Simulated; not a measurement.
**YbTi3: from a guess to a relaxed structure**

Where does this trial cell of YbTi3 go when cell and atoms are let free?

Method: DFT PBE, scalar-relativistic, plane waves, PAW.

### 1 Starting point

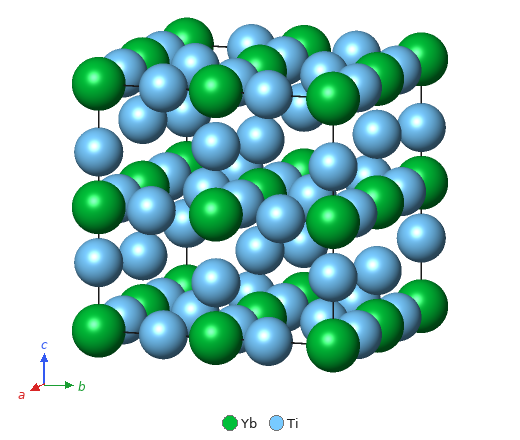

Start, viewed slightly off an axis; ytterbium green, titanium blue. Atoms on the faces are drawn again on the opposite ones. The cell drawn here is the conventional one.

Coordinates:

```cif
data_structure
_symmetry_space_group_name_H-M 'P 1'
_symmetry_Int_Tables_number 1
_cell_length_a 5.9897
_cell_length_b 5.9897
_cell_length_c 5.9897
_cell_angle_alpha 60.000
_cell_angle_beta 60.000
_cell_angle_gamma 60.000
_cell_volume 151.95
loop_
_atom_site_label
_atom_site_type_symbol
_atom_site_fract_x
_atom_site_fract_y
_atom_site_fract_z
_atom_site_occupancy
Yb1 Yb 0.00000 0.00000 0.00000 1
Yb2 Yb 0.50000 0.50000 0.50000 1
Ti1 Ti 0.72400 0.27600 0.27600 1
Ti2 Ti 0.27600 0.72400 0.27600 1
Ti3 Ti 0.27600 0.72400 0.72400 1
Ti4 Ti 0.72400 0.27600 0.72400 1
Ti5 Ti 0.27600 0.27600 0.72400 1
Ti6 Ti 0.72400 0.72400 0.27600 1
```

A structure generator made this guess: species swapped into a database cell of SnF3 (Fm-3m, No. 225), with Yb on the Sn sites and Ti on the F sites. Its size is a rough estimate.

### 2 The guess as it stands, on a coarse mesh

Input file input.yaml:

```yaml
crystal:
  lattice:
    - [0.0, 4.23537255, 4.23537255]
    - [4.23537255, 0.0, 4.23537255]
    - [4.23537255, 4.23537255, 0.0]
  atoms:
    - { symbol: Yb, position: [0.0, 0.0, 0.0] }
    - { symbol: Yb, position: [0.5, 0.5, 0.5] }
    - { symbol: Ti, position: [0.72400001, 0.27599999, 0.27599999] }
    - { symbol: Ti, position: [0.27599999, 0.72400001, 0.27599999] }
    - { symbol: Ti, position: [0.27599999, 0.72400001, 0.72400001] }
    - { symbol: Ti, position: [0.72400001, 0.27599999, 0.72400001] }
    - { symbol: Ti, position: [0.27599999, 0.27599999, 0.72400001] }
    - { symbol: Ti, position: [0.72400001, 0.72400001, 0.27599999] }
basis:
  ecutwfc: 420
kpoints:
  mp_grid: { grid: [4, 4, 4] }
hamiltonian:
  xc: pbe
scf:
  occupations: { method: gaussian, width: 0.1 }
  lower_state_search: "off"
output:
  forces: true
  stress: true
  eigenvalues: true
```

On the command line:

```
> dft run input.yaml --threads 1 --pin off --max-ram 2560MiB --backend cpu --events-out ev --progress --plain --runs-dir out
```

Standard output, cut to the lines that bear on the results:

```text
Warning: RAYON_NUM_THREADS=1 ignored (pool sized by the plan → 1); use --threads N
[...]
Pseudopotentials: kind: paw
Pseudopotential: Yb, paw, valence charge 24, recommended cutoff 420 eV (normal), Yb.paw
Pseudopotential: Ti, paw, valence charge 12, recommended cutoff 420 eV (normal), Ti.paw
Functional definition: PBE
[...]
Crystal: 8 atoms, lattice volume = 151.951 Å³
Basis set: ecut = 420 eV, 2975 PW (Γ), exchange–correlation on 90×90×90 points (8 copies of the dense FFT grid, shifted against one another)
Bands: 72, of which v1, the nominal top of the filled ones, is band 60 counted from 1 (59 counted from 0)
Symmetry: 48 space group operations
Space group: Fm-3m (ITA 225), of the structure as read, at distance tolerance 5.3e-5 Å
k-points: 8 of 64
[...]
SCF iter   1: F=—  HF=-42559.674826 eV  |F-HF|=—  |Δ(HF+E_count)|=         —  Δρ=8.34e-2  dr2=1.16e1  ethr=1.77e-3  ⟨swp⟩=7.6  Hψ=2649  notcnv=0
[...]
SCF iter  20: F=-42557.926066 eV  HF=-42557.926066 eV  |F-HF|=2.30e-8  |Δ(HF+E_count)|=   2.45e-8  Δρ=3.48e-6  dr2=1.79e-8  ethr=8.33e-11  ⟨swp⟩=4.4  Hψ=2448  notcnv=0
[...]
SCF converged after 20 iterations
Free energy (F): -42557.926066 eV
[...]
E sigma→0 (E₀):  -42557.891837 eV
Entropy (-TS):   -0.068457 eV (-8.557 meV/atom)
Fermi energy:    13.417352 eV
[...]
--- Forces (eV/Å), atoms counted from 1 ---
  atom   1  Yb     0.00000000    -0.00000000    -0.00000000
  atom   2  Yb     0.00000000    -0.00000000    -0.00000000
  atom   3  Ti   -11.30715462     0.00000000    -0.00000000
  atom   4  Ti    -0.00000000   -11.30715462     0.00000000
  atom   5  Ti    11.30715462    -0.00000000    -0.00000000
  atom   6  Ti     0.00000000    11.30715462     0.00000000
  atom   7  Ti     0.00000000    -0.00000000   -11.30715462
  atom   8  Ti    -0.00000000     0.00000000    11.30715462
[...]
--- Stress (GPa, compression-positive) ---
       52.434299       0.000000      -0.000000
        0.000000      52.434299       0.000000
        0.000000      -0.000000      52.434299
  P = ⅓ Tr σ = 52.4343 GPa (524.343 kbar)
--- Band table (eV; the first three rows and the last of 8) ---
[...]
```

Run time: 13 s. Hardware: 1 thread of Arm Neoverse V1, shared host; peak memory 0.47 GiB.

The probe gives pressure 52.4 GPa, largest force 11.31 eV/Å, gap on this mesh none (metal). A cheap, loose relaxation comes first.

### 3 Coarse relaxation

Edit input.yaml of step 2 so:

```diff
@@ -27 +27,6 @@
   eigenvalues: true
+relax:
+  adjacent_minimum: "off"
+  f_tol: 0.04
+  max_steps: 70
+  cell: { stress_tol: 0.4 }
```

On the command line:

```
> dft run input.yaml --threads 1 --pin off --max-ram 2560MiB --backend cpu --events-out ev --progress --plain --runs-dir out
```

Standard output:

```text
Warning: RAYON_NUM_THREADS=1 ignored (pool sized by the plan → 1); use --threads N
Engine: dft, aarch64-unknown-linux-gnu
[... 4 set-up lines as earlier in the session ...]
  parameter kappa = 0.804
  parameter beta = 0.06672455060314922
  exchange = pbe_x(kappa = kappa, mu = beta*pi^2/3)
  correlation = pbe_c(beta = beta)
Crystal: 8 atoms, lattice volume = 151.951 Å³
Basis set: ecut = 420 eV, 2975 PW (Γ), exchange–correlation on 90×90×90 points (8 copies of the dense FFT grid, shifted against one another)
Bands: 72, of which v1, the nominal top of the filled ones, is band 60 counted from 1 (59 counted from 0)
[... 2 set-up lines as earlier in the session ...]
k-points: 8 of 64
Non-local potential: Yb, projectors of the file, l = 0: 3, l = 1: 2, l = 2: 2, l = 3: 3
Non-local potential: Ti, projectors of the file, l = 0: 3, l = 1: 2, l = 2: 3, l = 3: 1
PAW form: soft (Blöchl's): semilocal exchange-correlation on the pseudo side does not see the compensation charge
PAW one-centre angular grid: Yb, 590 points (default); XC on 64 Gauss nodes
PAW one-centre angular grid: Ti, 590 points (default); XC on 64 Gauss nodes
Initial density: superposition of atomic densities (neutral atoms: chi_scale 0, normalization atom), corrected by the library's trained network
Initial wavefunctions: pseudopotential atomic-orbital guess
Functional: x = pbe(κ = 0.804, μ = 0.2195149727645171), c = pbe(β = 0.06672455060314922)
SCF iter   1: F=—  HF=-42559.674826 eV  |F-HF|=—  |Δ(HF+E_count)|=         —  Δρ=8.34e-2  dr2=1.16e1  ethr=1.77e-3  ⟨swp⟩=7.6  Hψ=2649  notcnv=0
preconditioner: auto → LDOS  [metal: Δε(μ)=0.003 eV  Ē_g=6.066 eV  σ=0.100 eV  W_gap=0.02  n_scr=58 (ndim 8)  ℏωp=23.7 eV  f_vac=0.056  D(μ)=12.75/eV (n_scr^D=168)  β→1.0]
SCF iter   2: F=—  HF=-42558.521524 eV  |F-HF|=—  |Δ(HF+E_count)|=    1.15e0  Δρ=4.47e-2  dr2=2.37e0  ethr=1.77e-3  ⟨swp⟩=4.8  Hψ=1388  notcnv=0  defer=32
SCF iter   3: F=—  HF=-42569.233468 eV  |F-HF|=—  |Δ(HF+E_count)|=    1.07e1  Δρ=8.67e-1  dr2=1.21e3  ethr=1.77e-3  ⟨swp⟩=6.0  Hψ=1495  notcnv=0  defer=20  recentre
SCF iter   4: F=—  HF=-42558.222443 eV  |F-HF|=—  |Δ(HF+E_count)|=    1.10e1  Δρ=6.30e-2  dr2=5.78e0  ethr=1.77e-3  ⟨swp⟩=3.6  Hψ=1225  notcnv=0  defer=24
SCF iter   5: F=—  HF=-42557.929891 eV  |F-HF|=—  |Δ(HF+E_count)|=   2.93e-1  Δρ=1.35e-2  dr2=2.66e-1  ethr=1.77e-3  ⟨swp⟩=2.2  Hψ=842  notcnv=0  defer=27
SCF iter   6: F=—  HF=-42557.939588 eV  |F-HF|=—  |Δ(HF+E_count)|=   9.70e-3  Δρ=1.09e-2  dr2=1.91e-1  ethr=2.21e-4  ⟨swp⟩=1.2  Hψ=553  notcnv=0  defer=29
SCF iter   7: F=—  HF=-42557.930068 eV  |F-HF|=—  |Δ(HF+E_count)|=   9.52e-3  Δρ=5.41e-3  dr2=4.64e-2  ethr=1.59e-4  ⟨swp⟩=2.0  Hψ=676  notcnv=0  defer=29
SCF iter   8: F=—  HF=-42557.927950 eV  |F-HF|=—  |Δ(HF+E_count)|=   2.12e-3  Δρ=4.05e-3  dr2=3.01e-2  ethr=3.87e-5  ⟨swp⟩=2.1  Hψ=925  notcnv=0  defer=30
SCF iter   9: F=—  HF=-42557.926986 eV  |F-HF|=—  |Δ(HF+E_count)|=   9.64e-4  Δρ=3.10e-3  dr2=1.60e-2  ethr=2.51e-5  ⟨swp⟩=1.0  Hψ=546  notcnv=0  defer=30
SCF iter  10: F=—  HF=-42557.926664 eV  |F-HF|=—  |Δ(HF+E_count)|=   3.22e-4  Δρ=2.59e-3  dr2=1.11e-2  ethr=1.34e-5  ⟨swp⟩=1.1  Hψ=550  notcnv=0  defer=30
SCF iter  11: F=—  HF=-42557.927078 eV  |F-HF|=—  |Δ(HF+E_count)|=   4.14e-4  Δρ=2.92e-3  dr2=1.37e-2  ethr=9.24e-6  ⟨swp⟩=1.1  Hψ=547  notcnv=0  defer=30
SCF iter  12: F=—  HF=-42557.926730 eV  |F-HF|=—  |Δ(HF+E_count)|=   3.48e-4  Δρ=2.53e-3  dr2=1.03e-2  ethr=9.24e-6  ⟨swp⟩=1.1  Hψ=547  notcnv=0  defer=30
SCF iter  13: F=—  HF=-42557.925962 eV  |F-HF|=—  |Δ(HF+E_count)|=   7.68e-4  Δρ=6.15e-4  dr2=7.25e-4  ethr=8.62e-6  ⟨swp⟩=2.0  Hψ=577  notcnv=0  defer=30
SCF iter  14: F=—  HF=-42557.925957 eV  |F-HF|=—  |Δ(HF+E_count)|=   4.28e-6  Δρ=3.82e-4  dr2=2.63e-4  ethr=6.04e-7  ⟨swp⟩=2.0  Hψ=675  notcnv=0  defer=30
SCF iter  15: F=—  HF=-42557.925947 eV  |F-HF|=—  |Δ(HF+E_count)|=   1.04e-5  Δρ=1.09e-4  dr2=1.72e-5  ethr=2.19e-7  ⟨swp⟩=1.8  Hψ=688  notcnv=0  defer=30
SCF iter  16: F=—  HF=-42557.926065 eV  |F-HF|=—  |Δ(HF+E_count)|=   1.18e-4  Δρ=3.56e-5  dr2=1.88e-6  ethr=1.43e-8  ⟨swp⟩=2.0  Hψ=952  notcnv=0  defer=30
SCF iter  17: F=—  HF=-42557.926066 eV  |F-HF|=—  |Δ(HF+E_count)|=   8.40e-7  Δρ=4.00e-5  dr2=2.16e-6  ethr=1.56e-9  ⟨swp⟩=2.0  Hψ=934  notcnv=0  defer=30
SCF iter  18: F=—  HF=-42557.926066 eV  |F-HF|=—  |Δ(HF+E_count)|=   2.47e-7  Δρ=1.44e-5  dr2=3.13e-7  ethr=1.56e-9  ⟨swp⟩=2.0  Hψ=634  notcnv=0  defer=30
SCF iter  19: F=—  HF=-42557.926066 eV  |F-HF|=—  |Δ(HF+E_count)|=   8.05e-9  Δρ=1.43e-5  dr2=3.29e-7  ethr=2.60e-10  ⟨swp⟩=2.0  Hψ=795  notcnv=0  defer=30
SCF iter  20: F=-42557.926066 eV  HF=-42557.926066 eV  |F-HF|=2.29e-8  |Δ(HF+E_count)|=   2.88e-8  Δρ=3.51e-6  dr2=1.84e-8  ethr=8.33e-11  ⟨swp⟩=14.2  Hψ=3500  notcnv=0
SCF 1 converged in 20 iterations: F = -42557.926066 eV  dr2 = 1.84e-8
relax step   1: F+E_penalty+E_count = -42557.92606588 eV  Δ(F+E_penalty+E_count) = +0.000e0 eV  max|allowed force component| = 1.131e1 eV/Å  Δτ_max = 0.0000 Å  P = +52.434 GPa  Ω = 151.951 Å³  (20 SCF iters, dr2 threshold 1.00e-7 eV, accepted)
[... from here on, the SCF cycles and remarks between the steps are left out ...]
relax step   2: F+E_penalty+E_count = -42567.91217516 eV  Δ(F+E_penalty+E_count) = -9.986e0 eV  max|allowed force component| = 2.264e0 eV/Å  Δτ_max = 0.1449 Å  P = +17.604 GPa  Ω = 175.703 Å³  energy of the carried Pulay correction = -2.435e-2 eV  (21 SCF iters, dr2 threshold 8.00e-7 eV, accepted)
relax step   3: F+E_penalty+E_count = -42569.59387133 eV  Δ(F+E_penalty+E_count) = -1.682e0 eV  max|allowed force component| = 9.692e-1 eV/Å  Δτ_max = 0.0308 Å  P = +8.786 GPa  Ω = 193.084 Å³  energy of the carried Pulay correction = -4.006e-2 eV  (14 SCF iters, dr2 threshold 8.00e-7 eV, accepted)
relax step   4: F+E_penalty+E_count = -42570.38128162 eV  Δ(F+E_penalty+E_count) = -7.874e-1 eV  max|allowed force component| = 2.516e-1 eV/Å  Δτ_max = 0.0281 Å  P = -0.316 GPa  Ω = 221.077 Å³  energy of the carried Pulay correction = -6.235e-2 eV  (19 SCF iters, dr2 threshold 8.00e-7 eV, accepted)
relax step   5: F+E_penalty+E_count = -42570.39754710 eV  Δ(F+E_penalty+E_count) = -1.627e-2 eV  max|allowed force component| = 2.040e-3 eV/Å  Δτ_max = 0.0163 Å  P = +0.086 GPa  Ω = 219.601 Å³  energy of the carried Pulay correction = -6.125e-2 eV  (20 SCF iters, dr2 threshold 8.00e-7 eV, accepted)
relax step   6: F+E_penalty+E_count = -42570.63060163 eV  Δ(F+E_penalty+E_count) = -2.331e-1 eV  max|allowed force component| = 1.851e-3 eV/Å  Δτ_max = 0.0000 Å  P = +2.073 GPa  Ω = 219.601 Å³  stress off target by 2.07e0 GPa  SCF on the basis re-selected at this cell (its energy is not comparable with the rows above)  (14 SCF iters)
relax step   7: F+E_penalty+E_count = -42570.69350456 eV  Δ(F+E_penalty+E_count) = -6.290e-2 eV  max|allowed force component| = 2.124e-4 eV/Å  Δτ_max = 0.0001 Å  P = +0.761 GPa  Ω = 226.923 Å³  energy of the carried Pulay correction = -1.042e-3 eV  (11 SCF iters, dr2 threshold 8.00e-7 eV, accepted)
relax step   8: F+E_penalty+E_count = -42570.70388595 eV  Δ(F+E_penalty+E_count) = -1.038e-2 eV  max|allowed force component| = 1.380e-4 eV/Å  Δτ_max = 0.0000 Å  P = +0.045 GPa  Ω = 231.493 Å³  energy of the carried Pulay correction = -1.974e-3 eV  (10 SCF iters, dr2 threshold 8.00e-7 eV, accepted)
relax step   9: F+E_penalty+E_count = -42570.70500307 eV  Δ(F+E_penalty+E_count) = -1.117e-3 eV  max|allowed force component| = 1.300e-4 eV/Å  Δτ_max = 0.0000 Å  P = +0.023 GPa  Ω = 231.493 Å³  stress off target by 2.29e-2 GPa  SCF on the basis re-selected at this cell (its energy is not comparable with the rows above)  (9 SCF iters)
basis re-selected at this cell: Δ(F+E_penalty+E_count) = -1.117e-3 eV, ΔP = -0.022 GPa vs the last step (what re-selecting the basis moved, of the pressure what is left beyond the Pulay correction that the steps carried, after the strain that the cell walked since its last selection, with what the two solves' SCF thresholds leave and, on support functions, any second-order correction that the steps lacked; it is no measure of the basis error at this ecutwfc). This SCF's stress stands 2.29e-2 GPa from its target on what of the cell is left free (relax.cell.stress_tol is 4.00e-1 GPa) and its largest allowed force component is 1.30e-4 eV/Å (relax.f_tol is 4.00e-2 eV/Å): within both
SCF converged after 9 iterations
Free energy (F): -42570.705003 eV
Harris-Foulkes:  -42570.705003 eV  (|F-HF|=2.91e-10)
Internal energy: -42570.629088 eV  (E = F + TS)
E sigma→0 (E₀):  -42570.667046 eV
Entropy (-TS):   -0.075915 eV (-9.489 meV/atom)
Fermi energy:    7.978321 eV
--- Per-component energies (eV) ---
  E_band       = -1516.428606
  E_kinetic    = 2395.032184
  E_local      = -24382.081614  (includes V_loc(G=0)·N_el)
  E_nonlocal   = 1086.753062
  E_hartree    = 10638.516770
  E_xc         = -922.243387
  E_vxc        = -1152.706443  (∫ρ·V_xc dr)
  E_paw        = -20959.213984  (= ΣΔE_a)
  E_vpaw       = -740.461568  (= ΣTr[D̂ρ^β])
  E_aug_tail   = 0.000744  (compensation charges beyond the density's cutoff)
  E_ewald      = -10427.392865
  E_smearing   = -0.075915  (= −TS)
  E_closure    = -0.000000  (closes the sum)
  Σ components = -42570.705003   (vs F -42570.705003, Δ=0.00e0)
--- Forces (eV/Å), atoms counted from 1 ---
  atom   1  Yb    -0.00000000     0.00000000     0.00000000
  atom   2  Yb     0.00000000    -0.00000000     0.00000000
  atom   3  Ti     0.00012996    -0.00000000    -0.00000000
  atom   4  Ti    -0.00000000     0.00012996    -0.00000000
  atom   5  Ti    -0.00012996     0.00000000     0.00000000
  atom   6  Ti     0.00000000    -0.00012996     0.00000000
  atom   7  Ti     0.00000000     0.00000000     0.00012996
  atom   8  Ti    -0.00000000    -0.00000000    -0.00012996
  max |Σ_I F_I| component: 5.42e-20 eV/Å
--- Stress (GPa, compression-positive) ---
        0.022899      -0.000000      -0.000000
       -0.000000       0.022899       0.000000
       -0.000000       0.000000       0.022899
  P = ⅓ Tr σ = 0.0229 GPa (0.229 kbar)
--- Band table (eV; the first three rows and the last of 8) ---
  k-point 0: bands = ["-49.3596", "-49.3335", "-49.3335", "-49.3335", "-49.3275", "-49.3275", "-43.6490", "-43.6053", "-25.7327", "-25.7327", "-25.7327", "-25.7218", "-25.7218", "-25.7218", "-25.6795", "-25.6795", "-25.6795", "-25.6513", "-25.6513", "-25.6513", "-25.5815", "-25.5815", "-25.5815", "-25.4928", "-25.4811", "-25.4811", "-16.0830", "-16.0830", "-16.0830", "-15.7381", "-15.7381", "-15.7381", "3.7877", "5.8876", "5.8876", "5.8876", "6.0470", "6.0470", "6.0470", "6.1983", "6.1983", "6.1983", "6.3312", "6.3585", "6.3585", "6.3585", "6.3973", "6.3973", "6.3973", "6.4722", "6.6500", "6.6500", "7.2707", "7.2707", "7.2707", "7.3363", "7.4270", "7.6237", "7.6237", "7.8650", "7.8650", "7.8650", "8.3734", "8.3734", "8.3734", "8.6525", "8.9900", "8.9900", "8.9900", "9.2656", "9.2656", "9.5117"]
[... 3 lines left out ...]
--- Relaxed structure (7 steps of the walk, 7 accepted, 2 SCFs on fresh bases) ---
  F+E_penalty+E_count = -42570.70500307 eV   max|allowed force component| = 1.300e-4 eV/Å   (the final SCF, on the basis selected at the relaxed cell)
  cell:  # Å, volume = 231.4927 Å³
    - [-3.926620496101416e-33, 4.873441761917782, 4.873441761917782]
    - [4.873441761917782, -4.031713697777385e-33, 4.873441761917782]
    - [4.873441761917782, 4.873441761917782, 2.197379189186225e-34]
  atoms:
    - { symbol: Yb, position: [9.72602275739468e-19, 1.5354246588165953e-19, -5.631223683572525e-19] }
    - { symbol: Yb, position: [0.5, 0.5, 0.5] }
    - { symbol: Ti, position: [0.750001163856957, 0.24999883614304297, 0.24999883614304297] }
    - { symbol: Ti, position: [0.24999883614304297, 0.750001163856957, 0.24999883614304297] }
    - { symbol: Ti, position: [0.24999883614304286, 0.7500011638569571, 0.750001163856957] }
    - { symbol: Ti, position: [0.7500011638569571, 0.24999883614304286, 0.750001163856957] }
    - { symbol: Ti, position: [0.249998836143043, 0.249998836143043, 0.750001163856957] }
    - { symbol: Ti, position: [0.7500011638569571, 0.7500011638569571, 0.24999883614304286] }
```

Run time: 2.2 min. Hardware: 1 thread of Arm Neoverse V1, shared host; peak memory 0.55 GiB.

The steps of the relaxation:

```
step  energy from step 1 (eV/cell)  largest force component (eV/Å)  pressure (GPa)  volume (Å³)
   1                        0.0000                         11.3071           52.43       151.95
   2                       -9.9861                          2.2643           17.60       175.70
   3                      -11.6678                          0.9692            8.79       193.08
   4                      -12.4552                          0.2516           -0.32       221.08
   5                      -12.4715                          0.0020            0.09       219.60
   6                      -12.7045                          0.0019            2.07       219.60
   7                      -12.7674                          0.0002            0.76       226.92
   8                      -12.7778                          0.0001            0.05       231.49
   9                      -12.7789                          0.0001            0.02       231.49
```

Step 1 is the start. Steps 6, 9 each repeat the geometry before them on a plane-wave basis chosen anew, so the energy can jump there without any move.

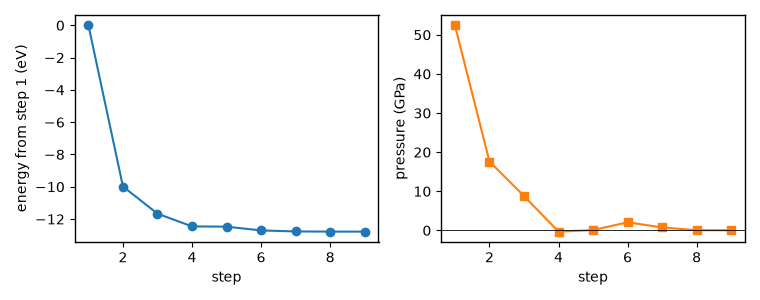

Energy and pressure along the relaxation.

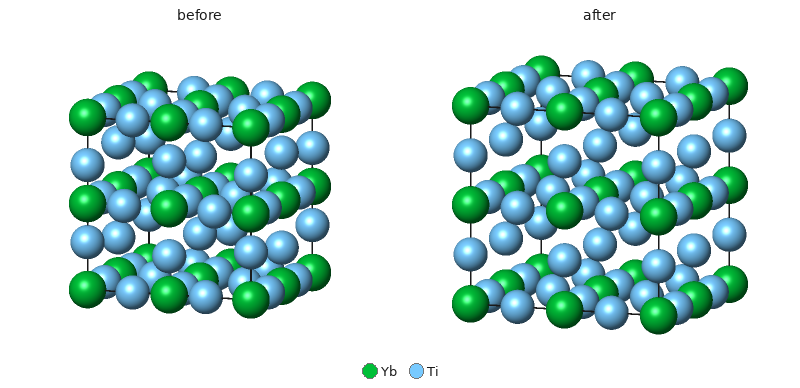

The structure before (left) and after (right) the relaxation, drawn at the same scale.

Lengths and angles in the start's conventional setting:

|  | before | after | change |
| --- | --- | --- | --- |
| a (Å) | 8.471 | 9.747 | +15.1 % |
| b (Å) | 8.471 | 9.747 | +15.1 % |
| c (Å) | 8.471 | 9.747 | +15.1 % |
| volume (Å³/atom) | 18.99 | 28.94 | +52.3 % |
| shortest distance (Å) | 1.897 | 2.437 | +28.4 % |
| space group (0.01 Å) | Fm-3m | Pm-3m | changed |

(Continued in part 2 of 2.)
